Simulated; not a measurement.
**ClCu: single point in a Gaussian basis**

The task is a single point in a Gaussian basis, for ClCu.

Program: an electronic-structure code, driven from Python. Level of theory: BLYP/def2-SVP. These are calculated values, not measurements.

### Step 1. The structure

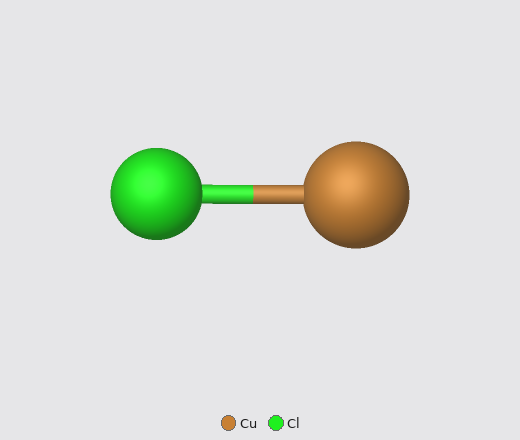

The starting structure, viewed from a chosen angle; copper orange, chlorine green.

Input file clcu.xyz:

```xyz
2

Cu    0.00000    0.00000    0.00000
Cl    0.00000    0.00000    2.10500
```

### Step 2. The script

clcu_energy.py

```python
from dataclasses import dataclass
import warnings

import dft as az
import numpy as np


@dataclass(frozen=True)
class RunConfig:
    basis_set: str = "def2-SVP"
    xc: str = "BLYP"


opts = RunConfig()

warnings.simplefilter("ignore", az.DeckWarning)

system = az.Crystal.molecule_from_extxyz("clcu.xyz")

calc = (
    system.calculation()
    .basis(gaussian=opts.basis_set)
    .functional(opts.xc)
    .forces()
)
out = calc.run(threads=1)
r = out.report

for key in ("converged", "free_energy_ev", "reference_energy_ev", "n_frozen", "n_occupied", "n_virtual"):
    print(f"{key:22s} {r[key]}")

symbols = [site.symbol for site in system.cartesian_sites]
forces = np.array(r["forces_ev_ang"])
print("largest force", round(float(np.linalg.norm(forces, axis=1).max()), 4), "eV/A, rms", round(float(np.sqrt((forces ** 2).mean())), 4))

charges = r["charge_distribution"]
print("dipole moment", round(4.803205 * float(np.linalg.norm(charges["dipole_moment_e_ang"])), 3), "D")
print("Mulliken:", [(s, round(q, 3)) for s, q in zip(symbols, charges["mulliken_charges_e"])])
```

### Step 3. The calls as engine input

The package turns the script's settings into the engine's input:

```yaml
crystal:
  periodic: [false, false, false]
  atoms:
    - { symbol: Cu, position_ang: [0.0, 0.0, 0.0] }
    - { symbol: Cl, position_ang: [0.0, 0.0, 2.105] }
basis:
  gaussian:
    orbitals: def2-SVP
hamiltonian:
  xc: blyp
output:
  forces: true
```

### Step 4. Running it

Started as:

```console
python clcu_energy.py
```

What it wrote:

```text
converged              True
free_energy_ev         -57155.952166497365
reference_energy_ev    -57155.952166497365
n_frozen               0
n_occupied             [23, 23]
n_virtual              [26, 26]
largest force 0.1735 eV/A, rms 0.1002
dipole moment 4.355 D
Mulliken: [('Cu', 0.277), ('Cl', -0.277)]
```

It took 1.6 s on 1 thread of Intel Xeon Platinum 8259CL at 2.50GHz (Skylake/Cascade Lake), shared host; peak memory 0.18 GiB.

### Step 5. Size and end state of the run

The report of the run holds:

```tsv
item	value
SCF cycles in all	17
orbitals	49
total energy (eV)	-57155.95217
```

### Step 6. Results

```
     quantity           value
 total energy  -57155.9522 eV
largest force      0.174 eV/Å
dipole moment          4.36 D
```

**Reading.** Forces reach 0.17 eV/Å, so the atoms aren't at rest. Caveats:
- The geometry is a force-field or estimated start, not a minimum of this method, and the basis set is short of its limit.
- The spin state was assumed, and another may lie lower.
